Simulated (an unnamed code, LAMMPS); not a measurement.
# Glassy 69CaO-31Al2O3 (mol %) (141 atoms): cost and accuracy of settings, part 4 of 4

One fixed geometry of glassy 69CaO-31Al2O3 (mol %) (141 atoms) is solved on a ladder of settings. A setting counts as converged where the r.m.s. difference of forces stays under 1 % of the r.m.s. force.

unnamed code; Kohn-Sham DFT, PBE, PAW (set soft_2), plane waves.

The cell: 33 Ca, 30 Al and 78 O. The quench rate of 30 K/ps far exceeds what a furnace or splat quench reaches. The starting topology of bonds comes from the classical model. Only the Γ point is sampled in the main run, in a cell whose shortest periodic width is 12 Å.

So far. Step 10 (Cutoff 600 eV): Forces differ from the reference by 0.57 meV/Å r.m.s., 0.086 % of their size, well within a tolerance of 1 %; the energy by -3.4 meV/atom. Step 11 (Norm-conserving potentials (1240 eV)): Forces differ from the reference by 9.5 meV/Å r.m.s., 1.4 % of their size; the pressure by -0.15 GPa. It took 39 s and 14 cycles; the reference's time can't be set against it, since the two runs asked for unlike analyses.

## Step 13: What the reference run shows

The comparisons rest on this run, so its electronic structure is set out here.

Neighbours are counted within 2.98 Å (O-Ca), 2.27 Å (O-Al).

Length of the force by element and coordination:

| element | coordination | atoms | mean length of the force (eV/Å) | spread | least | most |
| --- | --- | --- | --- | --- | --- | --- |
| Al | all | 30 | 0.700 | 0.286 | 0.182 | 1.45 |
| Al | 4 | 21 | 0.671 | 0.294 | 0.182 | 1.45 |
| Al | 5 | 6 | 0.894 | 0.221 | 0.624 | 1.26 |
| Al | 6 | 3 | 0.515 | 0.0588 | 0.445 | 0.589 |
| Ca | all | 33 | 0.667 | 0.197 | 0.232 | 1.07 |
| Ca | 5 | 5 | 0.619 | 0.172 | 0.346 | 0.790 |
| Ca | 6 | 12 | 0.641 | 0.269 | 0.232 | 1.07 |
| Ca | 7 | 12 | 0.727 | 0.121 | 0.509 | 0.958 |
| Ca | 8 | 4 | 0.626 | 0.0695 | 0.561 | 0.742 |
| O | all | 78 | 1.28 | 0.556 | 0.103 | 2.59 |
| O | 3 | 9 | 1.37 | 0.566 | 0.303 | 2.01 |
| O | 4 | 36 | 1.43 | 0.455 | 0.646 | 2.59 |
| O | 5 | 24 | 1.25 | 0.580 | 0.103 | 2.43 |
| O | 6 | 9 | 0.691 | 0.435 | 0.179 | 1.57 |

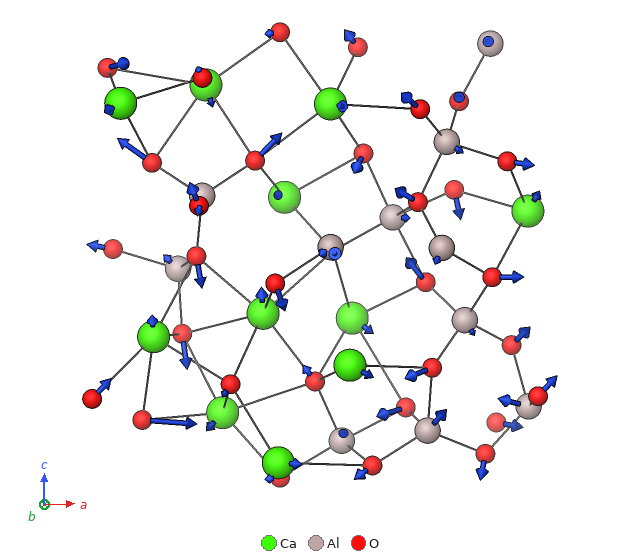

Forces as arrows; the longest in the cell is 2.59 eV/Å. Drawn is a slice 4 Å thick, seen along the normal of the ac plane. Bonds to atoms that aren't drawn are left out.

Intrinsic-atomic-orbital charges by element and coordination:

| element | coordination | atoms | mean charge (e) | spread | least | most |
| --- | --- | --- | --- | --- | --- | --- |
| Al | all | 30 | 1.15 | 0.0652 | 0.998 | 1.30 |
| Al | 4 | 21 | 1.15 | 0.049 | 1.04 | 1.26 |
| Al | 5 | 6 | 1.19 | 0.0829 | 1.07 | 1.30 |
| Al | 6 | 3 | 1.10 | 0.0784 | 0.998 | 1.19 |
| Ca | all | 33 | 1.74 | 0.0289 | 1.68 | 1.80 |
| Ca | 5 | 5 | 1.75 | 0.0143 | 1.73 | 1.77 |
| Ca | 6 | 12 | 1.73 | 0.035 | 1.69 | 1.80 |
| Ca | 7 | 12 | 1.74 | 0.0244 | 1.68 | 1.77 |
| Ca | 8 | 4 | 1.77 | 0.0131 | 1.75 | 1.78 |
| O | all | 78 | -1.18 | 0.175 | -1.65 | -0.918 |
| O | 3 | 9 | -1.01 | 0.0973 | -1.24 | -0.918 |
| O | 4 | 36 | -1.10 | 0.101 | -1.31 | -0.941 |
| O | 5 | 24 | -1.26 | 0.151 | -1.62 | -0.997 |
| O | 6 | 9 | -1.45 | 0.117 | -1.65 | -1.32 |

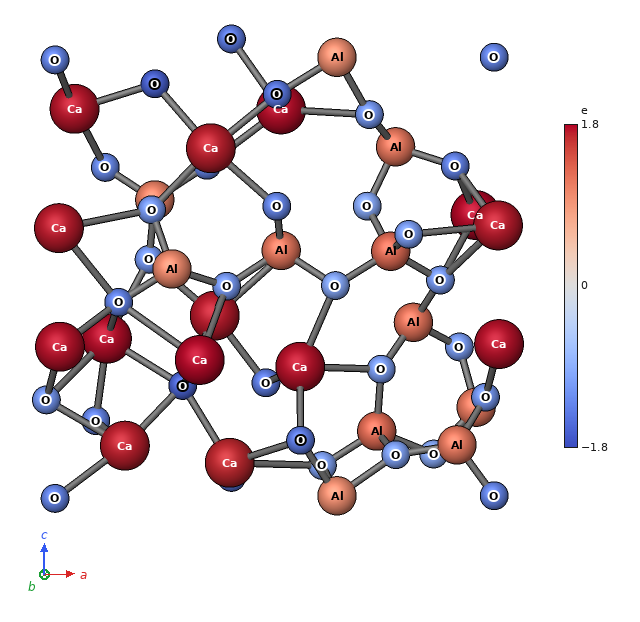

Atoms coloured by intrinsic-atomic-orbital charge. Drawn is a slice 4 Å thick, seen along the normal of the ac plane. Bonds to atoms that aren't drawn are left out.

States in the cell by windows of 1 eV, zero at the Fermi level; the larger projections on atomic orbitals stand beside the total:

| from (eV) | to (eV) | total | O p | Al p |
| --- | --- | --- | --- | --- |
| -10 | -7 | 0.0 | 0.0 | 0.0 |
| -7 | -6 | 7.1 | 5.4 | 0.4 |
| -6 | -5 | 27.4 | 20.8 | 1.8 |
| -5 | -4 | 42.3 | 32.9 | 4.8 |
| -4 | -3 | 69.7 | 57.3 | 7.0 |
| -3 | -2 | 98.9 | 87.3 | 4.2 |
| -2 | -1 | 123.6 | 114.5 | 1.7 |
| -1 | 0 | 97.7 | 92.7 | 0.8 |
| 0 | 1 | 1.4 | 1.3 | 0.0 |
| 1 | 3 | 0.0 | 0.0 | 0.0 |
| 3 | 4 | 2.0 | 0.0 | 0.0 |
| 4 | 5 | 23.1 | 1.1 | 1.2 |

With fixed occupations the program's Fermi level is the highest filled level; weight inside the gap is the broadening of levels at its edges.

Between -26 and -10 eV lie 354 more states.

The stored curve holds about 822 of the 888 electrons; the rest, give or take the few that broadening carries across the Fermi level, lie in deeper levels below its range.

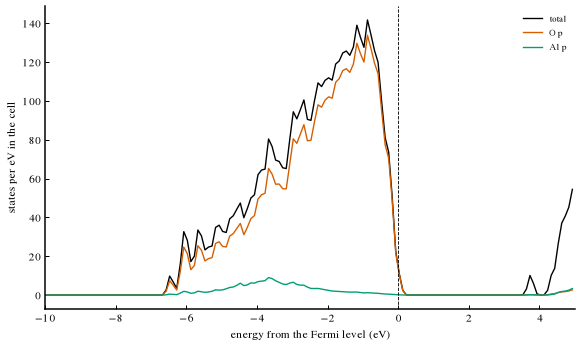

Total and projected density of states, with the broadening of the input.

The levels nearest the highest filled one (over half full), pooled over k-points and spins:

| level less the highest filled one (eV) | occupation |
| --- | --- |
| -0.249 | 2 |
| -0.232 | 2 |
| -0.195 | 2 |
| -0.183 | 2 |
| -0.131 | 2 |
| 0 | 2 |
| 3.75 | 0 |
| 4.36 | 0 |
| 4.52 | 0 |
| 4.59 | 0 |
| 4.61 | 0 |
| 4.69 | 0 |

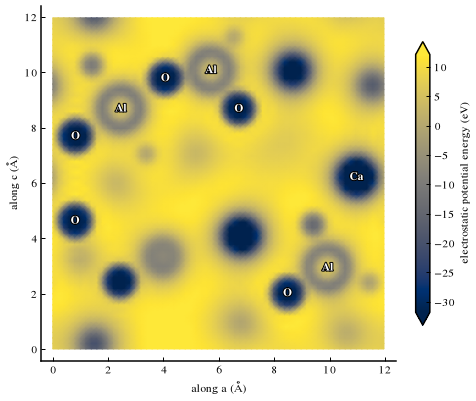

Electrostatic potential energy in the ac plane at fractional y = 0.409, with atoms of Ca and Al and O within 0.2 Å of it. With pseudopotentials it is smooth inside the atoms' cores, unlike the true potential. The map starts off the cell's origin, so that atoms lie inside it.

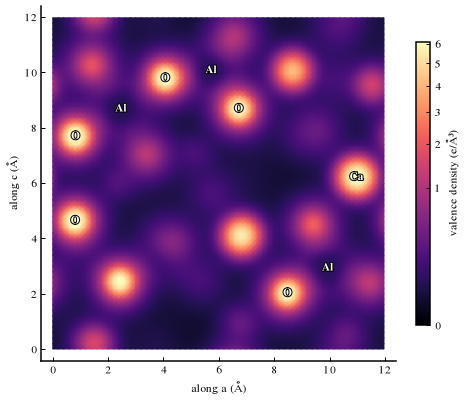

Valence density in the ac plane at fractional y = 0.409, with atoms of Ca and Al and O within 0.2 Å of it. It is the smooth field of the valence electrons, not physical close to the nuclei. The map starts off the cell's origin, so that atoms lie inside it. The colour scale is stretched toward low values.

Mean intrinsic-atomic-orbital charges: Al +1.15, Ca +1.74, O -1.18 e.

## Step 14: Structure statistics

Bonds and neighbours are counted at the geometry of the runs.

Density 3.28 g/cm³, 12.15 Å³ an atom.

Pair distribution functions g(r), in bins of 0.2 Å:

| r (Å) | total | O-O | O-Ca | O-Al | Ca-Ca | Ca-Al | Al-Al |
| --- | --- | --- | --- | --- | --- | --- | --- |
| 1.60 | 0.29 | 0.00 | 0.00 | 1.25 | 0.00 | 0.00 | 0.00 |
| 1.80 | 2.10 | 0.00 | 0.00 | 8.96 | 0.00 | 0.00 | 0.00 |
| 2.00 | 0.37 | 0.00 | 0.00 | 1.58 | 0.00 | 0.00 | 0.00 |
| 2.20 | 0.15 | 0.00 | 0.36 | 0.25 | 0.00 | 0.00 | 0.00 |
| 2.40 | 1.58 | 0.11 | 5.75 | 0.25 | 0.00 | 0.00 | 0.00 |
| 2.60 | 1.08 | 1.46 | 2.25 | 0.09 | 0.00 | 0.00 | 0.67 |
| 2.80 | 1.51 | 3.49 | 0.75 | 0.26 | 0.15 | 0.36 | 3.09 |
| 3.00 | 1.21 | 1.86 | 0.32 | 0.48 | 1.91 | 2.20 | 2.71 |
| 3.20 | 1.10 | 1.29 | 0.46 | 0.51 | 2.92 | 2.10 | 1.91 |
| 3.40 | 0.95 | 0.87 | 0.48 | 0.78 | 2.05 | 2.04 | 1.31 |
| 3.60 | 1.01 | 0.78 | 0.74 | 1.10 | 1.74 | 1.76 | 1.18 |
| 3.80 | 0.74 | 0.54 | 0.49 | 0.93 | 1.58 | 1.15 | 0.62 |
| 4.00 | 0.82 | 0.66 | 0.69 | 1.25 | 0.55 | 1.04 | 0.18 |
| 4.20 | 0.93 | 0.54 | 0.74 | 1.77 | 0.57 | 1.03 | 0.52 |
| 4.40 | 1.04 | 0.75 | 1.23 | 1.54 | 0.91 | 0.61 | 0.39 |
| 4.60 | 0.94 | 0.93 | 1.23 | 1.01 | 0.47 | 0.45 | 0.57 |
| 4.80 | 1.12 | 1.19 | 1.46 | 0.93 | 1.25 | 0.50 | 0.98 |
| 5.00 | 1.10 | 1.34 | 1.56 | 0.69 | 0.60 | 0.44 | 1.04 |
| 5.20 | 1.02 | 1.08 | 1.25 | 0.81 | 0.55 | 0.81 | 1.64 |
| 5.40 | 1.06 | 1.25 | 1.05 | 0.89 | 0.64 | 1.20 | 1.15 |
| 5.60 | 0.96 | 1.00 | 0.93 | 0.96 | 0.80 | 0.97 | 1.02 |
| 5.80 | 1.03 | 1.13 | 0.76 | 1.02 | 1.20 | 1.37 | 0.90 |

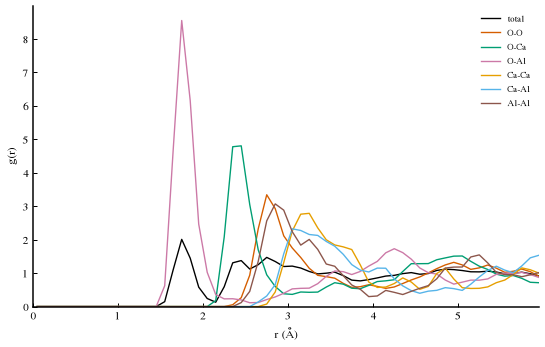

Pair distribution functions, lightly smoothed.

Bonds by pair of elements; cutoffs follow the first minimum of g(r), held within bounds set by covalent radii, and pairs that aren't listed don't count as bonded:

| pair A-B | cutoff (Å) | bonds | mean length (Å) | spread (Å) | shortest (Å) | B about A | A about B |
| --- | --- | --- | --- | --- | --- | --- | --- |
| O-Ca | 2.98 | 213 | 2.49 | 0.156 | 2.25 | 2.73 | 6.46 |
| O-Al | 2.27 | 132 | 1.80 | 0.103 | 1.65 | 1.69 | 4.4 |

How many atoms have how many bonded neighbours:

| element | mean | 3 | 4 | 5 | 6 | 7 | 8 |
| --- | --- | --- | --- | --- | --- | --- | --- |
| Al | 4.4 | 0 | 21 | 6 | 3 | 0 | 0 |
| Ca | 6.46 | 0 | 0 | 5 | 12 | 12 | 4 |
| O | 4.42 | 9 | 36 | 24 | 9 | 0 | 0 |

Bond angles, per cent of each kind in bins of 5°:

| angle (°) | O-Ca-O | Al-O-Ca | Ca-O-Ca | O-Al-O | Al-O-Al |
| --- | --- | --- | --- | --- | --- |
| 55–60 | 0.7 | 0.0 | 0.0 | 0.0 | 0.0 |
| 60–65 | 5.7 | 0.0 | 0.4 | 0.0 | 0.0 |
| 65–70 | 8.9 | 0.4 | 0.7 | 0.0 | 0.0 |
| 70–75 | 6.1 | 0.7 | 7.4 | 0.0 | 0.0 |
| 75–80 | 9.3 | 4.3 | 11.2 | 0.0 | 0.0 |
| 80–85 | 9.1 | 9.7 | 16.0 | 5.2 | 0.0 |
| 85–90 | 6.4 | 11.5 | 11.9 | 10.4 | 8.5 |
| 90–95 | 6.2 | 15.5 | 11.2 | 12.6 | 8.5 |
| 95–100 | 4.2 | 6.5 | 6.7 | 10.4 | 5.6 |
| 100–105 | 5.4 | 5.4 | 5.9 | 13.4 | 5.6 |
| 105–110 | 3.2 | 6.5 | 3.4 | 15.6 | 14.1 |
| 110–115 | 1.7 | 5.0 | 2.6 | 8.2 | 9.9 |
| 115–120 | 3.9 | 5.4 | 2.2 | 6.9 | 7.0 |
| 120–125 | 3.4 | 4.7 | 2.2 | 5.6 | 9.9 |
| 125–130 | 3.2 | 2.9 | 2.2 | 1.7 | 2.8 |
| 130–135 | 3.5 | 1.8 | 1.1 | 0.4 | 7.0 |
| 135–140 | 4.4 | 4.7 | 0.4 | 0.9 | 1.4 |
| 140–145 | 3.7 | 3.6 | 1.5 | 0.0 | 2.8 |
| 145–150 | 2.0 | 3.2 | 1.9 | 0.4 | 1.4 |
| 150–155 | 3.0 | 2.9 | 3.0 | 0.9 | 2.8 |
| 155–160 | 1.7 | 0.7 | 2.2 | 0.9 | 5.6 |
| 160–165 | 1.5 | 2.2 | 1.5 | 1.3 | 4.2 |
| 165–170 | 1.5 | 1.8 | 2.6 | 1.3 | 2.8 |
| 170–175 | 1.0 | 0.7 | 1.9 | 1.3 | 0.0 |
| 175–180 | 0.3 | 0.0 | 0.0 | 2.6 | 0.0 |

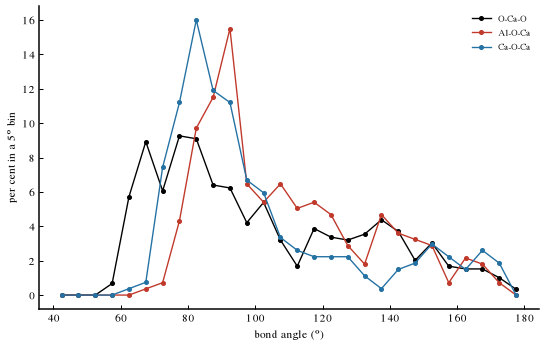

Distributions of the most common bond angles.

Bond angles (no mean is given where the spread exceeds 20°):

| angle | count | mean (°) | spread (°) |
| --- | --- | --- | --- |
| O-Ca-O | 594 | - | - |
| Al-O-Ca | 278 | - | - |
| Ca-O-Ca | 269 | - | - |
| O-Al-O | 231 | - | - |
| Al-O-Al | 71 | - | - |

Oxygen atoms by the number of network formers (Si, P, Ge, B, Al, As, Ga) bound to them:

| network formers bound to O | O atoms | per cent |
| --- | --- | --- |
| 0 | 5 | 6.4 |
| 1 | 26 | 33.3 |
| 2 | 35 | 44.9 |
| 3 | 12 | 15.4 |

Network units: each former by its oxygen neighbours and how many of them bridge to another former:

| former | O neighbours | bridging O | atoms |
| --- | --- | --- | --- |
| Al | 4 | 2 | 4 |
| Al | 4 | 3 | 11 |
| Al | 4 | 4 | 6 |
| Al | 5 | 3 | 1 |
| Al | 5 | 4 | 1 |
| Al | 5 | 5 | 4 |
| Al | 6 | 3 | 1 |
| Al | 6 | 5 | 1 |
| Al | 6 | 6 | 1 |

Bond length by coordination (bonds to H left out):

| element | coordination | atoms | mean bond length (Å) |
| --- | --- | --- | --- |
| Al | 4 | 21 | 1.75 |
| Al | 5 | 6 | 1.88 |
| Al | 6 | 3 | 1.94 |
| Ca | 5 | 5 | 2.40 |
| Ca | 6 | 12 | 2.44 |
| Ca | 7 | 12 | 2.52 |
| Ca | 8 | 4 | 2.57 |
| O | 3 | 9 | 1.92 |
| O | 4 | 36 | 2.14 |
| O | 5 | 24 | 2.31 |
| O | 6 | 9 | 2.41 |

Rings of the network by King's shortest-path rule, up to 12 atoms, one path for each pair of neighbours; H, halogens, alkali and alkaline-earth atoms are left out, and the last column divides by all other atoms, bonded or not:

| ring size (atoms) | rings | per network atom |
| --- | --- | --- |
| 4 | 8 | 0.074 |
| 6 | 16 | 0.148 |
| 8 | 16 | 0.148 |
| 10 | 14 | 0.13 |
| 12 | 8 | 0.074 |

For some of the pairs, g(r) has its first main peak near 2.8 Å (O-O), 2.4 Å (O-Ca), 1.8 Å (O-Al), 3.2 Å (Ca-Ca) and 2.9 Å (Al-Al). With the cutoffs above, 70 % of Al atoms have 4, 36 % of Ca atoms have 6 and as many 7 and 46 % of O atoms have 4 bonded neighbours. 45 % of the oxygens bridge two formers (Al) and 33 % are non-bridging; 15 % join three; 6 % join none. The commonest Al unit has 4 oxygens, 3 of them shared with other formers (11 of 30 atoms). Rings of 6 and 8 atoms are the most common (26 % each of those counted); sizes run from 4 to 12, where the search stops.

A closer look about O126, which has 6 bonded neighbours where the commonest count for O is 4: 11 atoms, nearest first, numbered in the order of the input, with positions taken from that point.

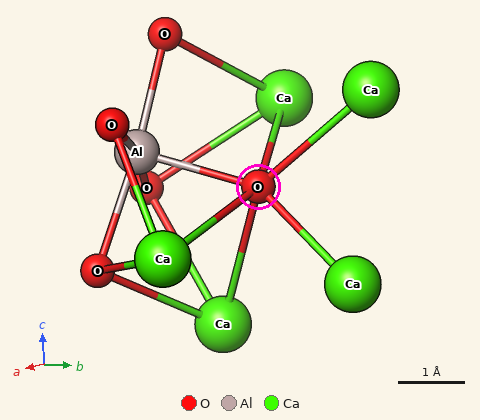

The atoms of the table, within 2.9 Å (arrows a, b, c point along x, y, z); some may hide others; the central atom is ringed.

| atom | x | y | z | distance (Å) | bonds | intrinsic-atomic-orbital charge (e) | Fx | Fy | Fz (eV/Å) |
| --- | --- | --- | --- | --- | --- | --- | --- | --- | --- |
| O126 | 0.00 | 0.00 | 0.00 | 0.00 | 6 | -1.38 | 0.09 | 0.19 | -0.57 |
| Al48 | 0.56 | -1.81 | 0.54 | 1.97 | 6 | 1.10 | 0.43 | -0.28 | 0.00 |
| Ca29 | 0.35 | 1.83 | -1.39 | 2.32 | 6 | 1.75 | -0.87 | 0.17 | -0.32 |
| Ca12 | -0.48 | 1.78 | 1.50 | 2.38 | 6 | 1.74 | 0.09 | -0.07 | 0.31 |
| Ca20 | -0.48 | -1.01 | -2.23 | 2.49 | 8 | 1.75 | 0.58 | -0.22 | -0.41 |
| Ca22 | -2.28 | -0.85 | 1.02 | 2.64 | 8 | 1.77 | -0.24 | -0.49 | 0.11 |
| O86 | 1.42 | -2.07 | -1.18 | 2.77 | 4 | -1.11 | -0.76 | 1.46 | 0.97 |
| O124 | 2.25 | -1.20 | 1.22 | 2.83 | 4 | -1.14 | 0.26 | -0.09 | -1.21 |
| O121 | -0.22 | -1.70 | 2.26 | 2.83 | 4 | -1.11 | -0.46 | -1.10 | -0.73 |
| Ca27 | 2.78 | -0.08 | -0.74 | 2.87 | 6 | 1.76 | -0.19 | -0.51 | 0.17 |
| O130 | -1.11 | -2.66 | -0.27 | 2.90 | 5 | -1.12 | 0.22 | 1.54 | -0.30 |

The column of bonds counts only the pairs O-Ca within 2.98 Å, O-Al within 2.27 Å; other neighbours, such as metal atoms beside each other in a compound, aren't counted, and periodic images can show an atom twice.

## Step 15: Summary of results

```
free energy per atom                             : -854.9512 eV/atom
pressure                                         : 5.173 GPa
r.m.s. force component                           : 0.6621 eV/Å
gap (highest filled to lowest empty level) : 3.749 eV
wall time of the 9 DFT runs                      : 5.5 min
```

What this shows: Tightening the reference moves its forces by 0.086 % with a cutoff of 600 eV, 0.28 % with the k-mesh 2×2×2 and 0.0013 % with the preset high at the same cutoff, within the tolerance. Of the other numerical variants, cutoff 200 eV (70 %) lies over 1 %. Among the changes of functional, dispersion, potentials or spin set against this reference, functional HSE06 moves the forces most, by 112 meV/Å r.m.s. (17 %). The gap changes by +1.57 eV with HSE06.

The highest filled and lowest empty levels differ by 3.75 eV (at Γ alone); a semilocal functional tends to put such gaps too low. In a disordered cell it changes from sample to sample, and tail or defect levels can set it. With the cutoffs above, 70 % of Al atoms have 4, 36 % of Ca atoms have 6 and as many 7 and 46 % of O atoms have 4 bonded neighbours. 45 % of the oxygens bridge two formers (Al) and 33 % are non-bridging; 15 % join three; 6 % join none.

What to keep in mind: The geometry was minimised with a classical potential after classical dynamics and isn't relaxed at this level: its force components are 0.66 eV/Å r.m.s. The pressure of 5.2 GPa belongs to a cell and atoms that aren't relaxed at this level.

Wall times in the study that this comes from, which may hold more runs than are used here (Ca11Al10O26, 141 atoms), on shared hosts:

| program | run | level | k-mesh | cutoff | hardware | runs | wall time |
| --- | --- | --- | --- | --- | --- | --- | --- |
| unnamed code | SCF and DOS | PBE | 1×1×1 | 420 eV | 8 threads of AMD EPYC 9R45 (Zen 5) | 2 | 9.2 to 9.7 s each |
| unnamed code | SCF and DOS | PBE | 2×2×2 | 420 eV | 8 threads of AMD EPYC 9R45 (Zen 5) | 1 | 87 s |
| unnamed code | SCF and DOS (altered settings) | PBE | 1×1×1 | 200 eV | 8 threads of AMD EPYC 9R45 (Zen 5) | 1 | 3.9 s |
| unnamed code | SCF and DOS | – | 1×1×1 | 420 eV | 8 threads of AMD EPYC 9R45 (Zen 5) | 1 | 12 s |
| unnamed code | SCF and DOS | BLYP | 1×1×1 | 420 eV | 8 threads of AMD EPYC 9R45 (Zen 5) | 1 | 8.2 s |
| unnamed code | SCF and DOS | HSE06 | 1×1×1 | 420 eV | 8 threads of AMD EPYC 9R45 (Zen 5) | 1 | 2.5 min |
| unnamed code | SCF and DOS | PBE | 1×1×1 | 600 eV | 8 threads of AMD EPYC 9R45 (Zen 5) | 1 | 12 s |
| unnamed code | SCF and DOS | PBE | 1×1×1 | 1240 eV | 8 threads of AMD EPYC 9R45 (Zen 5) | 1 | 39 s |

[Logs are printed without paths, hosts, clocks, repeated set-up lines and the standing remarks that a program may print on its own settings, such as how far it seeks lower states.]

[Hosts, paths, dates, database ids (printed as entryN), source tags and the programs' standing remarks are cut or masked in the printed files.]
